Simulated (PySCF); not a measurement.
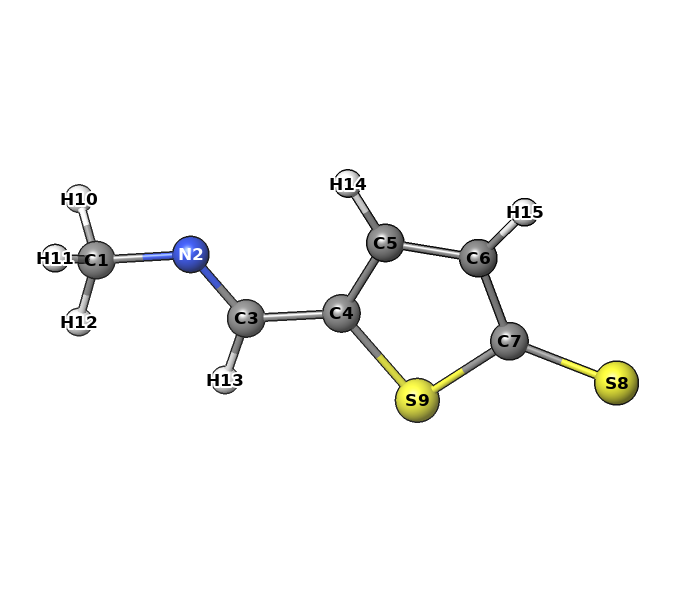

The species is neutral and a spin doublet. The computed structure is the end point of a GFN2-xTB optimisation. No frequency run is at hand to confirm it as a minimum. Properties computed with UKS B3LYP, pcH-1 on C H N S, non-relativistic (PySCF 2.14.0).

Give the isotropic hyperfine couplings (Fermi-contact term alone) of C1, N2, C3, C4, C5, C6, C7, S8, S9, H10, H11, H12, H13, H14, H15.

```tsv
atom	isotope	a_iso (MHz)
C1	13C	−7.5
N2	14N	7.2
C3	13C	−20.9
C4	13C	29.1
C5	13C	−18.7
C6	13C	17.5
C7	13C	−20.1
S8	33S	12.1
S9	33S	−0.9
H10	1H	26.3
H11	1H	27.7
H12	1H	0.1
H13	1H	4.3
H14	1H	4.5
H15	1H	−14.6
```

The run warned: orbitally degenerate or nearly so: second-order g, spin-orbit hyperfine and D do not apply.

The PySCF run behind this (15 atoms in its input) needed 92 s on one thread of Arm Neoverse V2, with a peak memory of 1.1 GiB. The host was shared, so the time is rough.
